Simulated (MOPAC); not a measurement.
# PM6-DH+ run of C3H6I2 (1,2-diiodopropane)

Aim: the vertical ionisation energy of C3H6I2 (1,2-diiodopropane) at PM6-DH+, from 2 runs. 

The results are computed with MOPAC 23.2.5.

5 further runs of the same task are left out: 1 that didn't finish, 4 set aside as unsound or not needed.

### Step 1. The molecule

The species is C3H6I2 (11 atoms), meant as a singlet with charge 0. As SMILES, `CC(I)CI`. Geometry: optimised at PM6-DH+. This is one conformer, not always the lowest.

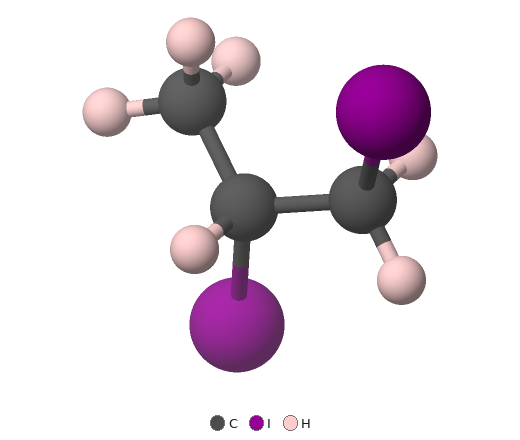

Viewed from a chosen angle; carbon dark grey, iodine purple, hydrogen pink.

### Step 2. The harmonic vibrations at PM6-DH+

input.mop reads:

```
PM6-DH+ THERMO(200,600,200) FORCE AUX(PRECISION=6) T=10M THREADS=1
C3H6I2 charge 0
CC(I)CI
C     -1.102481 1    -0.593256 1     0.421332 1
C      0.312384 1    -0.077868 1     0.472989 1
I      1.687639 1    -1.790253 1     0.791595 1
C      0.791026 1     0.597209 1    -0.776691 1
I     -0.197006 1     2.509356 1    -1.056804 1
H     -1.820827 1     0.238903 1     0.314679 1
H     -1.282675 1    -1.273180 1    -0.423340 1
H     -1.382740 1    -1.137275 1     1.334705 1
H      0.487307 1     0.541012 1     1.382029 1
H      1.868649 1     0.840307 1    -0.760368 1
H      0.589774 1     0.017265 1    -1.694006 1
```

Command:

```bash
mopac input.mop
```

input.out:

```text
MOPAC v23.2.5
PM6-DH+ CALCULATION RESULTS
[...]
           Empirical Formula: C3 H6 I2  =    11 atoms
      MOLECULAR POINT GROUP   :   C1
[...]
 DIPOLE           X         Y         Z       TOTAL
 POINT-CHG.    -0.872    -0.551    -0.044     1.033
 HYBRID         0.056    -0.011     0.102     0.116
 SUM           -0.816    -0.562     0.057     0.993
          GRADIENT NORM =   0.04851
[...]
          ZERO POINT ENERGY      47.258 KCAL/MOL
[...]
 FREQUENCY            65.18         C  2 -- C  4         +16.1% (941.7%)      0.0%
[...]
 FREQUENCY           125.08         C  2 -- C  4         +11.8% (264.6%)      0.0%
[...]
 FREQUENCY          2673.05         C  1 -- H  6         +34.1% ( 60.0%)     98.1%
[...]
 FREQUENCY          2691.02         C  1 -- H  7         +38.8% ( 64.1%)     98.3%
[...]
 FREQUENCY          2723.47         C  4 -- H 11         +55.0% ( 73.2%)     97.3%
[...]
 FREQUENCY          2781.28         C  1 -- H  7         +38.8% ( 60.1%)     96.4%
[...]
   TEMP. (K)   PARTITION FUNCTION   H.O.F.    ENTHALPY  HEAT CAPACITY ENTROPY
                                   KCAL/MOL   CAL/MOLE    CAL/K/MOL  CAL/K/MOL
 298.00  VIB.     0.6312D+02                  2702.8280    16.9527    17.3070
         ROT.     0.1189D+07                   888.2803     2.9808    30.7784
         INT.     0.7503D+08                  3591.1083    19.9335    48.0854
         TRA.     0.4921D+28                  1480.4672     4.9680    42.9494
         TOT.                        9.663    5071.5754    24.9015    91.0348
 200.00  VIB.     0.1351D+02                  1289.3300    11.9944    11.6209
         ROT.     0.6535D+06                   596.1613     2.9808    29.5897
[...]
           FORCE CONSTANT IN CARTESIAN COORDINATES (Millidynes/A)
    ATOM   CHEMICAL       X               Y               Z
   NUMBER   SYMBOL  FORCE CONSTANT  FORCE CONSTANT  FORCE CONSTANT
      1       C        7.212035        6.182610        6.358318
      2       C        7.348383        3.920598        7.002850
      3       I        0.393048        1.941475        0.159749
      4       C        6.164487        3.763820        6.691178
      5       I        0.204134        2.330105        0.165382
      6       H        1.191529        3.547917        0.510811
      7       H        1.299006        1.133132        2.931236
      8       H        1.266858        1.376012        2.705812
      9       H        1.200514        0.970955        3.197167
     10       H        3.962195        0.627729        0.637271
[...]
 * JOB ENDED NORMALLY *
[...]
```

Wall time 0.54 s (1 thread of AMD EPYC 7R43 (Zen 3), shared host).

### Step 3. The doublet cation: a single-point energy at PM6-DH+

Changes to input.mop since step 2:

```diff
@@ -1,4 +1,4 @@
-PM6-DH+ THERMO(200,600,200) FORCE AUX(PRECISION=6) T=10M THREADS=1
-C3H6I2 charge 0
-CC(I)CI
+PM6-DH+ UHF 1SCF DISP CHARGE=1 DOUBLET AUX(PRECISION=9) THREADS=1
+
+
 C     -1.102481 1    -0.593256 1     0.421332 1
```

Command:

```bash
mopac input.mop
```

input.out, cut to the lines that bear on the results:

```text
MOPAC v23.2.5
PM6-DH+ CALCULATION RESULTS
[...]
           Empirical Formula: C3 H6 I2  =    11 atoms
      MOLECULAR POINT GROUP   :   C1
[...]
     SCF FIELD WAS ACHIEVED
[...]
                              SUM =        222.26752 KCAL/MOL = FINAL HEAT OF FORMATION
          TOTAL ENERGY            =       -937.66526 EV
          ELECTRONIC ENERGY       =      -3107.92849 EV
          CORE-CORE REPULSION     =       2170.26323 EV
          COSMO AREA              =        157.45 SQUARE ANGSTROMS
          COSMO VOLUME            =        158.52 CUBIC ANGSTROMS
          IONIZATION POTENTIAL    =         13.660407 EV
          ALPHA SOMO LUMO (EV)    =        -13.660 -6.662
          BETA  SOMO LUMO (EV)    =        -13.698 -8.556
          NO. OF ALPHA ELECTRONS  =         16
          NO. OF BETA  ELECTRONS  =         15
          MOLECULAR WEIGHT        =        295.8894         POINT GROUP:  C1
[...]
                             CARTESIAN COORDINATES
   1    C       -1.102481000    -0.593256000     0.421332000
[...]
              NET ATOMIC CHARGES AND DIPOLE CONTRIBUTIONS
  ATOM NO.   TYPE          CHARGE      No. of ELECS.   s-Pop       p-Pop       d-Pop
    1          C          -0.557014        4.5570     1.09330     3.46372
    2          C           0.165763        3.8342     1.13759     2.69665
    3          I           0.488041        6.5120     1.98074     4.52548     0.00574
    4          C          -0.466650        4.4667     1.10562     3.36103
    5          I           0.096437        6.9036     1.98517     4.91317     0.00523
    6          H           0.242241        0.7578     0.75776
    7          H           0.202172        0.7978     0.79783
    8          H           0.197882        0.8021     0.80212
    9          H           0.189560        0.8104     0.81044
   10          H           0.214479        0.7855     0.78552
   11          H           0.227089        0.7729     0.77291
 DIPOLE           X         Y         Z       TOTAL
 POINT-CHG.     0.578    -4.964     2.728     5.694
 HYBRID         0.267    -0.186    -0.055     0.330
 SUM            0.845    -5.150     2.673     5.864
[...]
                    (S**2)  =    0.803657
[...]
 * JOB ENDED NORMALLY *
[...]
```

Run time: 0.55 s. Hardware: 1 thread of AMD EPYC 7R43 (Zen 3), shared host.

### Step 4. Outcome

At PM6-DH+:

```
                                          quantity           value
                 run 2, PM6-DH+: heat of formation    9.7 kcal/mol
        run 2, PM6-DH+: lowest harmonic wavenumber         65 cm⁻¹
       run 2, PM6-DH+: highest harmonic wavenumber       2781 cm⁻¹
                 run 2, PM6-DH+: zero-point energy    197.7 kJ/mol
                      doublet cation: total energy    -34.45856 Eh
        doublet cation: HOMO energy (over α and β)       -13.66 eV
        doublet cation: LUMO energy (over α and β)        -8.56 eV
                 doublet cation: dispersion energy    -3.95 kJ/mol
                 doublet cation: heat of formation  222.3 kcal/mol
                              doublet cation: ⟨S²⟩           0.804
vertical ionisation energy (to the doublet cation)        9.219 eV
```

In words: The vertical ionisation energy comes to 9.22 eV (213 kcal/mol). All 27 modes (run 2, PM6-DH+) are real, so the shape is a minimum at this level.
